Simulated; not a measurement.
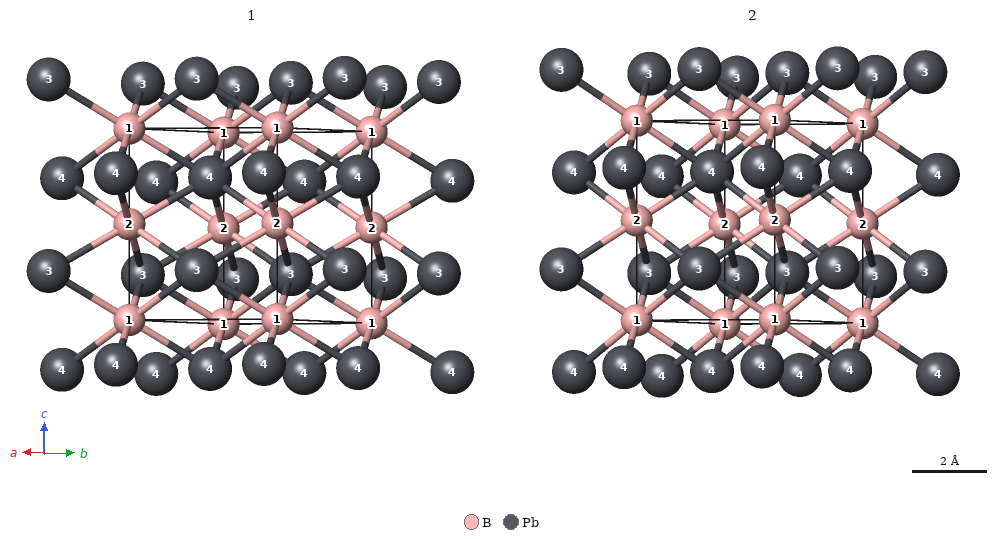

Two geometries of solid BPb (built on the nickel arsenide_194 type) (coarse preliminary run), drawn at one scale. One is the start of a relaxation, the other its converged end. Style: ball-and-stick. Shown: the cell of the calculation, from a free direction.

All numbers below come from DFT PBE, scalar-relativistic, plane waves, PAW. (plane-wave cutoff 420 eV; k-point mesh 6 × 6 × 4; occupations gaussian; smearing width 0.1 eV; no spin polarisation; cell and atoms relaxed; force threshold 0.04 eV/Å; at most 70 steps)

Which of the two is the end point?

Answer. Structure 1 is the relaxed one. Case: nickel arsenide type (P6_3/mmc, No. 194). Over 4 accepted moves (5 points after the start) the energy falls by 56.5 meV per atom. All forces vanish by symmetry, so only the cell relaxes. The pressure goes from 7.99 to 0.25 GPa. The SCF was repeated once at an unchanged geometry on a basis and grid sized afresh for the cell, which shifted the energy by 1.4 meV per atom at most. No atom moves by more than 0.005 Å relative to the cell. The drawn cell changes as follows: a = b 3.817 → 4.094 Å (+7.2 %), c 5.453 → 5.235 Å (−4.0 %); the volume changes by +10.4 %. Among the contacts that change: B1–Pb3 2.592 → 2.702 Å. Bond angles that change, for instance: B1–Pb3–B2 63.5° → 57.9°, Pb3–B1–Pb3 94.9° → 98.5°, B1–Pb3–B1 94.9° → 98.5°. The space group stays P6_3/mmc (No. 194).

Run time: the PBE cell relaxation behind this (4 atoms in its input) took 11 s on one thread of Arm Neoverse V2, with a peak memory of 0.34 GiB. Launch command: `dft run input.yaml --threads 1 --pin off --max-ram 2560MiB --backend cpu --events-out ev --progress --plain --runs-dir out`. The host was shared, so the time is rough. The program was a development build.
